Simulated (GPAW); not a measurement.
# Eigenchannels: BN in line between two Pd chains

The transmission of BN in line between two Pd chains is taken apart here into eigenchannels, independent ways through the junction (PBE in GPAW, DZP basis). They are numbered by size at each energy, so that one number can stand for different waves at different energies. The atoms stand where they were built, without relaxation. Both spins are treated alike.

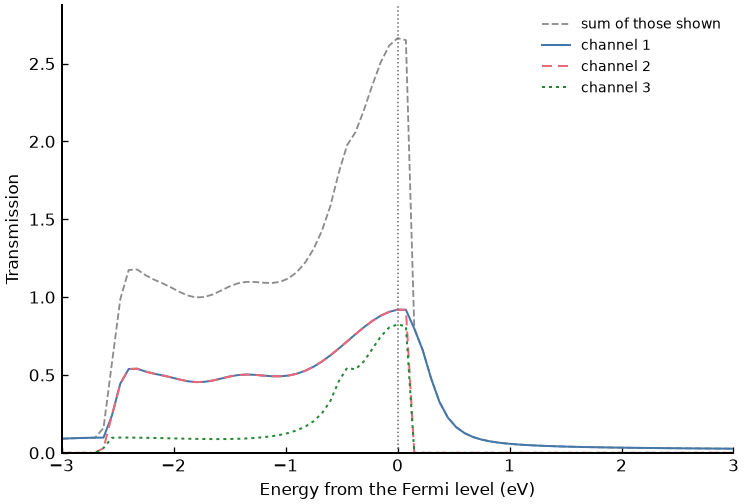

At the Fermi level channel 1, channel 2 and channel 3 pass 0.92, 0.92 and 0.82 of an electron wave for each spin. In this window channel 2 passes more than a tenth only between −2.55 and 0.07 eV. The leads are straight, evenly spaced chains, which a free chain of such atoms needn't be.

Values given without a source come from calculations.

Run time: 6.6 min on 1 thread of Arm Neoverse V2, shared host (GPAW, transmission, PBE, LCAO, BPd14N, 16 atoms, k-mesh 1×1×2, basis dzp, transverse mesh 1×1).
